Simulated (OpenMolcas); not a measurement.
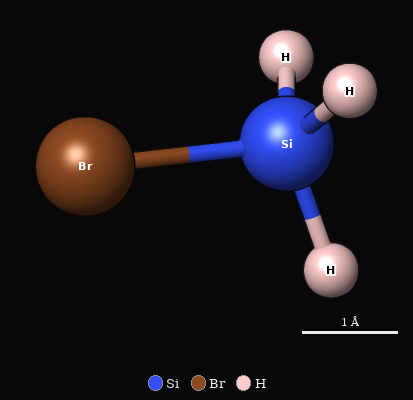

Figure 1. The structure (ball-and-stick view, seen at a tilt). Bond lengths as drawn: Br–Si 2.21 Å and H–Si 1.45 Å.

**Single-point calculation of SiH3Br**

SiH3Br, computed with CASPT2/cc-pVDZ-DK, DKH2 (OpenMolcas 26.06).

The geometry comes from this level: GFN2-xTB.

**Input**
```
&GATEWAY
Coord
5
angstrom
Si      -0.186320       0.071160      -0.055980
Br       1.806000      -0.687960       0.530930
H       -1.032420      -0.114970       1.111800
H       -0.597350      -0.739010      -1.190580
H        0.010090       1.470790      -0.396170
Basis=cc-pVDZ-DK
Group=NoSym
&SEWARD
Relativistic=R02E00
&RASSCF
FileOrb=$CurrDir/step2.RasOrb
Spin=1
Nactel=8 0 0
Inactive=22
Ras2=8
OrbListing=Nothing
OrbAppear=Compact
&CASPT2
Imaginary=0.2
```

Machine: 1 thread of Arm Neoverse V1, 24 GiB of memory available, shared host.

Run as:
```bash
export MOLCAS_MEM=1860
pymolcas step3.input > step3.log
```

**Output**
```
--- Start Module: gateway ---

                                              &GATEWAY

                       available to each process: 1.9 GB of memory, 1 thread

++    Symmetry information:
      ---------------------

                    Character Table for C1

                             E
                    a        1  x, y, xy, Rz, z, xz, Ry, yz, Rx, I
--

++    Basis set information:
      ----------------------

      Basis set label: SI.CC-PVDZ-DK.........

      Electronic valence basis set:
      ------------------
      Associated Effective Charge  14.000000 au
      Associated Actual Charge     14.000000 au
      Nuclear Model: Point charge

      Shell  nPrim  nBasis  Cartesian Spherical Contaminant
         s      12       4        X
         p       8       3        X
         d       1       1                 X

      Basis set label: BR.CC-PVDZ-DK.........

      Electronic valence basis set:
      ------------------
      Associated Effective Charge  35.000000 au
      Associated Actual Charge     35.000000 au
      Nuclear Model: Point charge

      Shell  nPrim  nBasis  Cartesian Spherical Contaminant
         s      14       5        X
         p      11       4        X
         d       6       2                 X

      Basis set label: H.CC-PVDZ-DK.........

      Electronic valence basis set:
      ------------------
      Associated Effective Charge   1.000000 au
      Associated Actual Charge      1.000000 au
      Nuclear Model: Point charge

      Shell  nPrim  nBasis  Cartesian Spherical Contaminant
         s       4       2        X
         p       1       1        X
--

++    Molecular structure info:
      -------------------------

                    ************************************************
                    **** Cartesian Coordinates / bohr, angstrom ****
                    ************************************************

     Center  Label                x              y              z                     x              y              z
        1      SI1             -0.352094       0.134473      -0.105787             -0.186320       0.071160      -0.055980
        2      BR2              3.412845      -1.300056       1.003312              1.806000      -0.687960       0.530930
        3      H3              -1.950991      -0.217262       2.100998             -1.032420      -0.114970       1.111800
        4      H4              -1.128828      -1.396527      -2.249870             -0.597350      -0.739010      -1.190580
        5      H5               0.019067       2.779390      -0.748653              0.010090       1.470790      -0.396170

                    ***************************************
                    *    InterNuclear Distances / bohr    *
                    ***************************************

               1 SI1           2 BR2           3 H3            4 H4            5 H5
    1 SI1      0.000000
    2 BR2      4.178844        0.000000
    3 H3       2.747742        5.581048        0.000000
    4 H4       2.746701        5.587423        4.582212        0.000000
    5 H5       2.747112        5.588291        4.580563        4.583623        0.000000

                    *******************************************
                    *    InterNuclear Distances / angstrom    *
                    *******************************************

               1 SI1           2 BR2           3 H3            4 H4            5 H5
    1 SI1      0.000000
    2 BR2      2.211349        0.000000
    3 H3       1.454043        2.953363        0.000000
    4 H4       1.453492        2.956737        2.424802        0.000000
    5 H5       1.453709        2.957196        2.423930        2.425549        0.000000

                    **************************************
                    *    Valence Bond Angles / degree    *
                    **************************************
                          Atom centers                 Phi
                      3 H3       1 SI1      4 H4       113.02
                      3 H3       1 SI1      5 H5       112.94
                      4 H4       1 SI1      5 H5       113.09
--

            Nuclear Potential Energy            151.99877651 au

--- Stop Module: gateway /rc=_RC_ALL_IS_WELL_ ---

--- Start Module: seward ---

                                              &SEWARD

                       available to each process: 1.9 GB of memory, 1 thread

               SEWARD will generate:
                  Multipole Moment integrals up to order  2
                  Kinetic Energy integrals
                  Nuclear Attraction integrals (point charge)
                  One-Electron Hamiltonian integrals
                  Velocity integrals
                  Relativistic Douglas-Kroll-Hess integrals:
                    - Parametrization         : EXP
                    - DKH order of Hamiltonian: 2
                    - DKH order of Properties : 0
                         - multipole moment operators
                         - electric potential operators
                         - contact operators
                  Orbital angular momentum around (  2.3326  -0.8885   0.6852 )
                  Velocity quadrupole around (  2.3326  -0.8885   0.6852 )
                  Two-Electron Repulsion integrals

                   Integrals are discarded if absolute value <: 1.00E-14
                   Integral cutoff threshold is set to       <: 1.00E-16

            Nuclear Potential Energy            151.99877651 au

      Basis set specifications :
      Symmetry species         a
      Basis functions           60

--- Stop Module: seward /rc=_RC_ALL_IS_WELL_ ---
--- Module seward spent 1 second ---

--- Start Module: rasscf ---

                                              &RASSCF

                       available to each process: 1.9 GB of memory, 1 thread

      Header of the ONEINT file:
      --------------------------

      OrdInt status: non-squared

      Cartesian coordinates in angstrom:
      -----------------------------------------------------
      No.  Label        X            Y            Z
      -----------------------------------------------------
       1   SI1       -0.18632000   0.07116000  -0.05598000
       2   BR2        1.80600000  -0.68796000   0.53093000
       3   H3        -1.03242000  -0.11497000   1.11180000
       4   H4        -0.59735000  -0.73901000  -1.19058000
       5   H5         0.01009000   1.47079000  -0.39617000
      -----------------------------------------------------
      Nuclear repulsion energy =  151.99877651

++    Wave function specifications:
      -----------------------------

      Number of closed shell electrons          44
      Number of electrons in active shells       8
      Max number of holes in RAS1 space          0
      Max nr of electrons in RAS3 space          0
      Number of inactive orbitals               22
      Number of active orbitals                  8
      Number of secondary orbitals              30
      Spin quantum number                      0.0
      State symmetry                             1
--

++    Orbital specifications:
      -----------------------

      Symmetry species                           1
                                                 a
      Frozen orbitals                            0
      Inactive orbitals                         22
      Active orbitals                            8
      RAS1 orbitals                              0
      RAS2 orbitals                              8
      RAS3 orbitals                              0
      Secondary orbitals                        30
      Deleted orbitals                           0
      Number of basis functions                 60
--

++    CI expansion specifications:
      ----------------------------

      Number of CSFs                          1764
      Number of spin combinations             2485
      Number of determinants                  4900
      Number of root(s) required                 1
      Root chosen for geometry opt.              1
      CI root used                               1

      highest root included in the CI            1
      max. size of the explicit Hamiltonian    200
--

++    Optimization specifications:
      ----------------------------

      RASSCF algorithm: Conventional
      Maximum number of macro iterations       200
      Maximum number of SX iterations          100
      Threshold for RASSCF energy            1.000E-08
      Threshold for max MO rotation          1.000E-01
      Threshold for max BLB element          1.000E-04
      Level shift parameter                  5.000E-01
      Make Quasi-Newton update
--

      The MO-coefficients are taken from the file:
      step2.RasOrb
      Title: RASSCF average (pseudo-natural) orbitals

      Total molecular charge    0.00

      ************************************************************************************************************************
      *                                            Wave function control section                                             *
      ************************************************************************************************************************

                                         RASSCF iterations: Energy and convergence statistics
                                         ----------------------------------------------------

          iter iter root      energy       change     param      element    value   shift minimum  type update hh:mm:ss
 Nr of preliminary CI iterations:   4
      Total energies have been shifted. Add                -2000.00 au
        1   1    5    1  -895.58994138    0.00E+00   7.10E-05   23  45 1 -1.22E-05   0.00   0.00    SX    NO    0:00:00
        2   1    4    1  -895.58994138   -3.37E-09   2.82E-05   23  41 1  4.63E-06   0.00   0.00    SX    NO    0:00:00
        3   1    4    1  -895.58994138   -5.73E-10   1.65E-05   23  41 1  1.73E-06   0.00   0.00    SX    NO    0:00:00
        4   4    4    1  -895.58994150   -1.12E-07*  5.17E-05   23  41 1 -8.90E-06   0.00   0.00    SX    NO    0:00:00
        5   1    4    1  -895.58994150   -1.38E-09   2.66E-05   23  41 1 -2.41E-06   0.00   1.41    QN   YES    0:00:00
      Convergence after  5 iterations
        6   1    4    1  -895.58994150   -2.26E-10   2.66E-05   26  43 1  7.01E-07   0.00   1.41    QN   YES    0:00:00

      ************************************************************************************************************************
                                                      Wave function printout:
                       occupation of active orbitals, and spin coupling of open shells (u,d: Spin up or down)
      ************************************************************************************************************************

      Note: transformation to natural orbitals
      has been made, which may change the order of the CSFs.

      printout of CI-coefficients larger than  0.05 for root  1
      energy=   -2895.589941
      conf/sym  11111111     Coeff  Weight
             1  22220000  -0.98281 0.96591
            88  20222000   0.05585 0.00312
           137  2uu2d0d0  -0.05524 0.00305

      Natural orbitals and occupation numbers for root  1
      sym 1:   1.982010   1.973332   1.987591   1.987789   0.023782   0.018791   0.014543   0.012162

      ************************************************************************************************************************
      *                                                    Final results                                                     *
      ************************************************************************************************************************

++    Final optimization conditions:
      ------------------------------

      Average CI energy                           -2895.58994150
      RASSCF energy for state  1                  -2895.58994150
      Super-CI energy                                -0.00000000
      RASSCF energy change                            0.00000000
      Max change in MO coefficients              -5.977E-05
      Max non-diagonal density matrix element     2.664E-05
      Maximum BLB matrix element                  7.006E-07
      (orbital pair  26,  43 in symmetry   1)
      Norm of electronic gradient            2.529E-06
--

      Final state energy(ies):
      ------------------------

::    RASSCF root number  1 Total energy:  -2895.58994150
      Von Neumann Entropy (Root   1) =  0.28545

      Mulliken population analysis for root number:  1
      -----------------------------------------------

++    Molecular charges:
      ------------------

      Mulliken charges per centre
      ---------------------------

                SI1     BR2     H3      H4      H5
      Total   13.4464 35.2745  1.0818  1.0986  1.0987

      N-E      0.5536 -0.2745 -0.0818 -0.0986 -0.0987

      Total electronic charge=   52.000000

      Total            charge=   -0.000000
--

      Expectation values of various properties for root number:  1
      -----------------------------------------------------------

++    Molecular properties:
      ---------------------

      Charge (e):
                      =   -0.0000
      Dipole Moment (debye):
      Origin of the operator (angstrom)=    1.2344   -0.4702    0.3626
                   X= -1.6280E+00               Y=  5.9340E-01               Z= -4.0840E-01           Total=  1.7802E+00
      Quadrupole Moment (debye*angstrom):
      Origin of the operator (angstrom)=    1.2344   -0.4702    0.3626
                  XX= -3.0649E+01              XY= -1.1293E+00              XZ=  7.5282E-01              YY= -3.3360E+01
                  YZ= -3.0423E-01              ZZ= -3.3506E+01
      In traceless form (debye*angstrom)
                  XX=  2.7834E+00              XY= -1.6939E+00              XZ=  1.1292E+00              YY= -1.2823E+00
                  YZ= -4.5634E-01              ZZ= -1.5011E+00
--

      Average orbitals are written to the RASORB file
      Natural orbitals for root   1 are written to the RASORB.1 file
      Spin density orbitals for root   1 are written to the SPDORB.1 file

--- Stop Module: rasscf /rc=_RC_ALL_IS_WELL_ ---
--- Module rasscf spent 1 second ---

--- Start Module: caspt2 ---

                                              &CASPT2

                       available to each process: 1.9 GB of memory, 1 thread

++    Wave function specifications:
      -----------------------------

      Number of closed shell electrons          12
      Number of electrons in active shells       8
      Max number of holes in RAS1 space          0
      Max number of electrons in RAS3 space      0
      Number of inactive orbitals                6
      Number of active orbitals                  8
      Number of secondary orbitals              30
      Spin quantum number                      0.0
      State symmetry                             1
      Number of CSFs                          1764
      Number of CASSCF root(s) available         1
      CASPT2 state passed to geometry opt.       1
      A file JOBMIX will be created
      This is a CASSCF or RASSCF reference function
--

++    Orbital specifications:
      -----------------------

      Symmetry species                           1
                                                 a
      Frozen orbitals                           16
      Inactive orbitals                          6
      Active orbitals                            8
      Secondary orbitals                        30
      Deleted orbitals                           0
      Number of basis functions                 60
--

++    CASPT2 specifications:
      ----------------------

      Type of calculation                        SS-CASPT2
      Fock operator                              state-specific
      IPEA shift                                 0.25
      Real shift                                 0.00
      Imaginary shift                            0.20
      The input orbitals will be transformed to quasi-canonical
--

--------------------------------------------------------------------------------
 Estimated memory requirements:
  POLY3 :                   450746
  RHS:                      415920
  SIGMA :                   342160
  PRPCTL:                        0
 Available workspace:    232475703

++ CASPT2 computation for group   1

********************************************************************************
 Multi-State initialization phase begins for group   1
--------------------------------------------------------------------------------
********************************************************************************
 Compute H0 matrices for state    1
--------------------------------------------------------------------------------
--------------------------------------------------------------------------------
 H0 matrices have been computed.

********************************************************************************
  CASPT2 EQUATION SOLUTION
--------------------------------------------------------------------------------

  Total nr of CASPT2 parameters:
   Before reduction:      139698
   After  reduction:      139230

 Variance of |WF0>:       0.4785702972

 The contributions to the second order correlation energy in atomic units.
-----------------------------------------------------------------------------------------------------------------------------
  IT.      VJTU        VJTI        ATVX        AIVX        VJAI        BVAT        BJAT        BJAI        TOTAL       RNORM
-----------------------------------------------------------------------------------------------------------------------------
   1    -0.000731   -0.001624   -0.019261   -0.016236   -0.007074   -0.050798   -0.027067   -0.048002   -0.170794    0.012278
   2    -0.000759   -0.001704   -0.019668   -0.016543   -0.007229   -0.051040   -0.027195   -0.048283   -0.172419    0.002019
   3    -0.000759   -0.001706   -0.019649   -0.016525   -0.007232   -0.051031   -0.027180   -0.048264   -0.172347    0.000462
   4    -0.000759   -0.001707   -0.019636   -0.016518   -0.007230   -0.051026   -0.027176   -0.048259   -0.172311    0.000092
   5    -0.000759   -0.001707   -0.019636   -0.016518   -0.007231   -0.051026   -0.027177   -0.048259   -0.172313    0.000022
   6    -0.000759   -0.001707   -0.019637   -0.016519   -0.007231   -0.051026   -0.027177   -0.048260   -0.172315    0.000004
-----------------------------------------------------------------------------------------------------------------------------

  FINAL CASPT2 RESULT:

      Reference energy:       -2895.5899414987
      E2 (Non-variational):      -0.1723145090
      Shift correction:          -0.0011645916
      E2 (Variational):          -0.1734791006
      Total energy:           -2895.7634205993
      Residual norm:              0.0000008566
      Reference weight:           0.93507

      Contributions to the CASPT2 correlation energy
      Active & Virtual Only:         -0.0706631849
      One Inactive Excited:          -0.0444541956
      Two Inactive Excited:          -0.0571971284

++ Denominators, etc.
--------------------------------------------------------------------------------------------------------------
 Report on small energy denominators, large coefficients, and large energy contributions.
CASE  SYMM ACTIVE-MIX  NON-ACTIVE INDICES          DENOMINATOR     RHS VALUE       COEFFICIENT     CONTRIBUTION
BVATP    1  Mu1.0003  Se1.046 Se1.046               2.39524323     -0.07452504      0.03095811     -0.00230715
BVATP    1  Mu1.0003  Se1.047 Se1.047               2.40764189     -0.06950480      0.02809838     -0.00195297
BVATM    1  Mu1.0001  Se1.047 Se1.046               2.38633658      0.11586586     -0.04832354     -0.00559905
BJAIP    1  Se1.034 In1.021 Se1.035 In1.022         1.94874799     -0.04886930      0.02522294     -0.00123263
--

   (Skipping property calculation,
    use PROP keyword to activate)
--

  Total CASPT2 energies:
::    CASPT2 Root  1     Total energy:  -2895.76342060

  A NEW JOBIPH FILE NAMED 'JOBMIX' IS PREPARED.
********************************************************************************
--- Stop Module: caspt2 /rc=_RC_ALL_IS_WELL_ ---
--- Module caspt2 spent 1 second ---

.##################.
.# Happy landing! #.
.##################.

    Timing: Wall=4.04 User=3.44 System=0.59
```

**Results in brief**

| quantity | value |
| --- | --- |
| outcome | converged |
| total energy | −2895.763421 hartree |
| CASSCF energy | −2895.589941 hartree |
| basis functions | 60 |
| wall time | 4.5 s |
| peak memory | 0.4 GiB |
